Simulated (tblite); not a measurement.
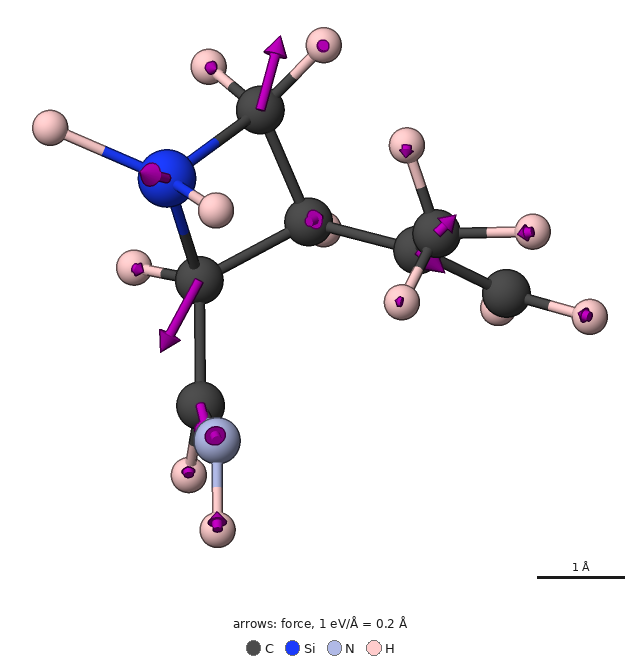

Starting geometry of C$_{7}$H$_{13}$NSi with the computed forces as purple arrows. The picture is a ball-and-stick view, seen face on.

Computed with GFN2-xTB geometry optimisation, gas phase in tblite. 

Question: What follows when this structure is relaxed?

Answer: It isn't relaxed: the largest force vector, on a C atom, is 4.82 eV/Å. The final displacements have little in common with the starting forces (cosine between the two patterns 0.13). The largest move after the best rigid fit is that of an H atom, 1.45 Å. Largest moves by element: H 1.45 Å, N 0.55 Å, C 0.48 Å, Si 0.26 Å. Some distances before and after: C–Si 1.830 → 1.918 Å, C–C 1.477 → 1.556 Å, C–N 1.299 → 1.257 Å, C–H 1.128 → 1.087 Å. Bond angles that change, for instance: N–C–H 115.5° → 124.5°, C–C–C 89.5° → 98.0°, C–C–H 123.0° → 115.4°. Among other motions, torsion angles change about C–C by about 55°, C–C by about 20°. After 182 geometry steps the energy has fallen by 109.0 kJ/mol.

The GFN2-xTB geometry optimisation behind this (22 atoms in its input) took 5.1 s of wall time on one thread of Intel Xeon at 2.5 GHz, with a peak memory of 0.18 GiB. The host was shared with other jobs, which can slow a run.
